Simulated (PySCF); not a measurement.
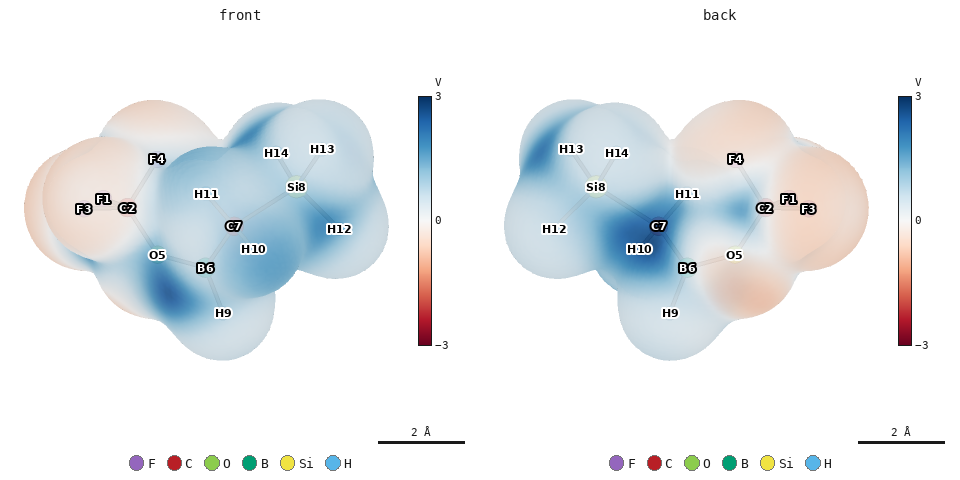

Figure 1: C2H6BF3OSi (SMILES FC(F)(F)OBC[SiH3]). The molecular electrostatic potential painted on the density surface at 0.004 e/bohr³, seen from the front and from behind; the colour scale runs from red (negative) to blue (positive).

Geometry: GFN2-xTB.

Method: PBE0/pcSseg-1, SCF density, gas phase, non-relativistic in PySCF.

```
atom    x (Å)    y (Å)    z (Å)
   F   2.4007   0.8922   0.4463
   C   2.0197  -0.3984   0.4126
   F   3.1117  -1.1129   0.6937
   F   1.1939  -0.5541   1.4658
   O   1.5061  -0.7728  -0.7292
   B   0.3770  -0.2442  -1.3218
   C  -0.5420   0.8160  -0.6756
  Si  -2.0157  -0.0565   0.2035
   H   0.1668  -0.7433  -2.3578
   H  -0.9880   1.4755  -1.4176
   H  -0.0549   1.4417   0.0704
   H  -2.7848  -0.8094  -0.7901
   H  -2.8428   1.0144   0.7658
   H  -1.5484  -0.9488   1.2617
```

> Which sites attract a positive test charge, and which a negative one?

A positive charge is drawn to the negative regions and a negative charge to the positive ones. The most negative region (about −0.7 V) lies over O5, the most positive (about +2.5 V) over B6 and Si8.

> How polar is the molecule by this calculation?

Its dipole moment is 2.11 D.

Run time: the PBE0/pcSseg-1 NMR shielding run behind this (14 atoms in its input) took 27 s of wall time on one thread of Arm Neoverse V1, with a peak memory of 0.78 GiB. The host was shared with other jobs.
